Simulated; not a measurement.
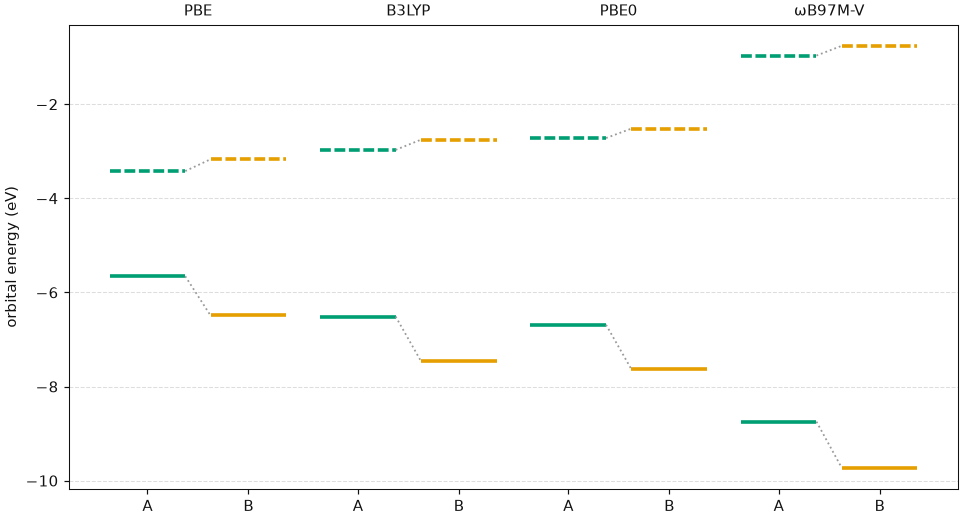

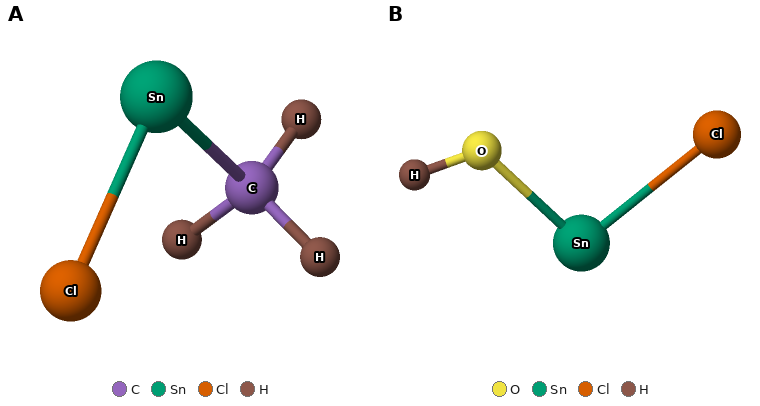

One change: A, CH₃ClSn (SMILES [CH3][Sn][Cl]), becomes B, SnHOCl (SMILES [OH][Sn][Cl]). CH₃ on Sn is replaced by OH. HOMO (solid) and LUMO (dashed) computed in def2-TZVPP at PBE0-D4/def2-TZVP geometries, both minima by their frequencies, gas phase.

What does the change do to HOMO and LUMO?

PBE: the HOMO falls by 0.83 eV, the LUMO rises by 0.25 eV, and the separation goes from 2.23 to 3.32 eV. B3LYP: the HOMO falls by 0.95 eV, the LUMO rises by 0.22 eV, and the separation goes from 3.54 to 4.70 eV. PBE0: the HOMO falls by 0.94 eV, the LUMO rises by 0.20 eV, and the separation goes from 3.97 to 5.11 eV. ωB97M-V: the HOMO falls by 0.98 eV, the LUMO rises by 0.21 eV, and the separation goes from 7.78 to 8.97 eV.

Do the functionals agree on the effect?

They agree on the direction for both levels; the HOMO shift lies between −0.98 and −0.83 eV and the LUMO shift between 0.20 and 0.25 eV, while the separations themselves differ by up to 5.6 eV between functionals.

Caveats: core potentials past krypton; spin-orbit coupling is left out, and with Sn it can shift these values.
